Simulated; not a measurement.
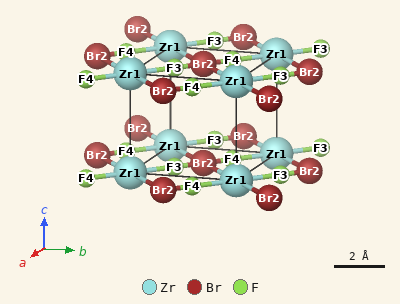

Crystalline ZrBrF$_{2}$ (a generated structure, set up in Cmmm) (coarse preliminary run), before the relaxation. Style: ball-and-stick. Shown: the cell of the calculation, slightly off an axis.

The calculation used DFT PBE, scalar-relativistic, plane waves, PAW.

Input file:
```yaml
crystal:
  lattice:
    - [2.97737746, -3.2864448, 0.0]
    - [2.97737746, 3.2864448, 0.0]
    - [0.0, 0.0, 4.13107701]
  atoms:
    - { symbol: Zr, position: [0.0, 0.0, 0.0] }
    - { symbol: Br, position: [0.5, 0.5, 0.0] }
    - { symbol: F, position: [0.69790347, 0.30209653, 0.0] }
    - { symbol: F, position: [0.30209653, 0.69790347, 0.0] }
basis:
  ecutwfc: 420
kpoints:
  mp_grid: { grid: [4, 4, 4] }
hamiltonian:
  xc: pbe
scf:
  occupations: { method: gaussian, width: 0.1 }
  lower_state_search: "off"
output:
  forces: true
  stress: true
  eigenvalues: true
relax:
  adjacent_minimum: "off"
  f_tol: 0.04
  max_steps: 70
  cell: { stress_tol: 0.4 }
```

Command:
```bash
dft run input.yaml --threads 1 --pin off --max-ram 2560MiB --backend cpu --events-out ev --progress --plain --runs-dir out
```

**Predict the outcome.**

After 20 accepted moves (24 points after the start) the energy has fallen by 7277 meV per atom. The largest force component goes from 51 to 0.013 eV/Å. The pressure goes from 99.19 to 0.08 GPa. The SCF was repeated 4 times at an unchanged geometry on a basis and grid sized afresh for the cell, which shifted the energy by 210 meV per atom at most. The largest moves relative to the cell, 1.44 Å, are those of F3 and F4. F3 goes along [1 −1 0]. Zr and Br stay in place. The drawn cell changes as follows: a = b 4.435 → 6.176 Å (+39.3 %), c 4.131 → 3.654 Å (−11.6 %), γ 95.6° → 128.8°; the volume changes by +34.4 %. Near-neighbour distances that change, for instance: Br2–F3 1.301 → 3.645 Å, Zr1–Br2 2.977 → 2.669 Å, Zr1–F3 1.986 → 1.924 Å. Near contacts open, among them: Br2–F3 (1.30 → 3.65 Å), Br2–F4 (1.30 → 3.65 Å). The space group stays Cmmm (No. 65).

The structure at the end:

```
CELL_PARAMETERS angstrom
2.66936 -5.56951 0.00000
2.66936 5.56951 0.00000
0.00000 0.00000 3.65385
ATOMIC_POSITIONS crystal
Zr 0.00000 0.00000 0.00000
Br 0.50000 0.50000 0.00000
F 0.82727 0.17273 0.00000
F 0.17273 0.82727 0.00000
```

After the run, drawn alike:

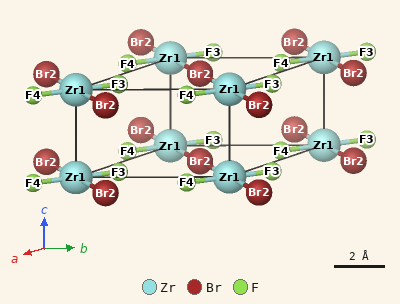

Limits of the set-up: the k-point mesh may be coarse for a cell with partly filled bands; an odd number of electrons was run without spin polarisation, which fails if the electron would localise.

Cost: the PBE cell relaxation behind this (4 atoms in its input) took 2.2 min of wall time on one thread of Arm Neoverse N1, with a peak memory of 0.4 GiB. The host was shared, so the time is rough. The program was a development build.
